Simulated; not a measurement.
# Layer-resolved density of states of 1T-CrSe₂ under Hf₂CF₂ MXene

The density of states of 1T-CrSe₂ under Hf₂CF₂ MXene, projected onto the atoms of each layer (PBE+U-D3(BJ), 18 × 18 k-points in the plane). Symbols along the top name the layers, the dashed line is the Fermi level. The brightest or darkest 1 % of values share one colour.

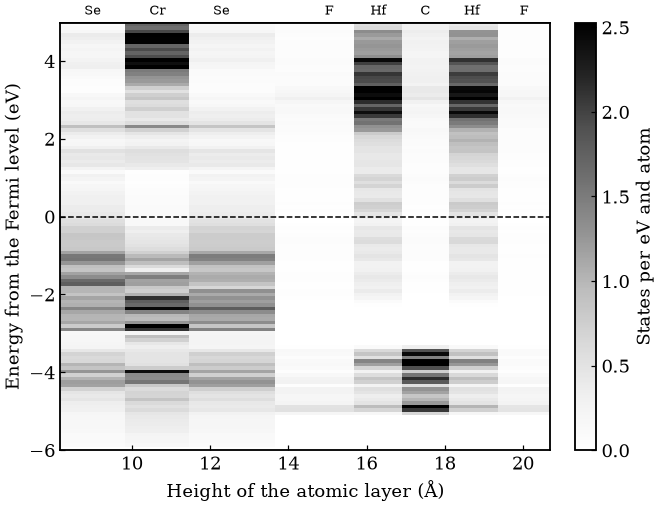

Within 1 eV of the Fermi level several layers, among them the Hf one at 18.7 Å, have the most states, 0.53 per eV and atom, and the F layers at 15.0 and 20.0 Å the fewest, 0.04. Spin–orbit coupling is left out. Both sheets share one cell in the plane, so at least one of them is strained.

Values given without a source come from calculations.

The run (SCF, bands and DOS, PBE+U-D3(BJ), spin-polarised, Hf2CrCSe2F2, 8 atoms, k-mesh 18×18×1, cutoff 420 eV) took 91 s on 4 threads of Intel Xeon Platinum 8488C (Sapphire Rapids), shared host.
